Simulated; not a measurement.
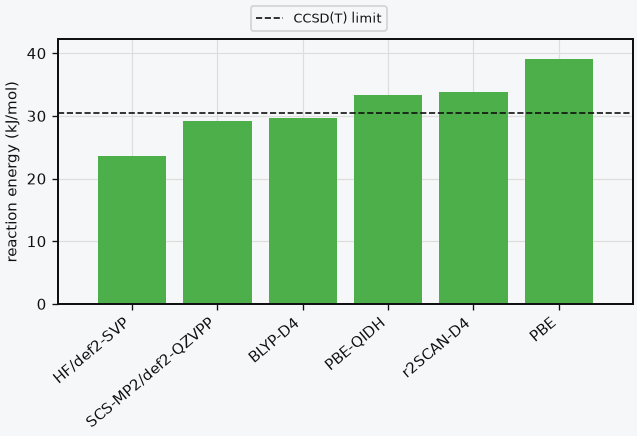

Electronic reaction energy of SiH₃Br ([SiH3]Br) + InNH₄O ([NH2][InH][OH]) → InSiNH₆O ([OH][InH][NH][SiH3]) + HBr (Br) (SMILES in brackets) at several levels (functionals in def2-TZVPP unless a basis is named), isolated molecules at PBE0-D4 triple-zeta geometries, minima by their frequencies, no zero-point or thermal terms. The line is frozen-core CCSD(T) at the basis limit (MP2 extrapolated from triple and quadruple zeta, plus CCSD(T) less MP2 in a smaller set). PBE-QIDH holds a correlation term that converges slowly with the basis, so part of the distance to the limit is basis error. No dispersion term is added to PBE-QIDH and PBE. The distance of HF/def2-SVP and SCS-MP2/def2-QZVPP to the limit includes basis error. Core potentials past Kr. The limit lies 5.7 kJ/mol from CCSD(T)/def2-TZVPP, so the line itself is uncertain by a part of that.

### What range do the values span, the line included?

From 23.6 kJ/mol (HF/def2-SVP) to 39.1 kJ/mol (PBE).

### Give the values.

| level | kJ/mol | less CCSD(T) limit |
| --- | --- | --- |
| HF/def2-SVP | 23.6 | −6.9 |
| SCS-MP2/def2-QZVPP | 29.2 | −1.3 |
| BLYP-D4 | 29.7 | −0.9 |
| PBE-QIDH | 33.3 | 2.8 |
| r2SCAN-D4 | 33.8 | 3.3 |
| PBE | 39.1 | 8.6 |
| CCSD(T) limit | 30.5 | 0.0 |

Known limits of this run: no scalar relativity up to krypton; outer-core shells are correlated without core-valence functions, which makes the correlated values less sure; spin-orbit coupling is left out, and with In it can shift these values; one conformer of each flexible molecule.
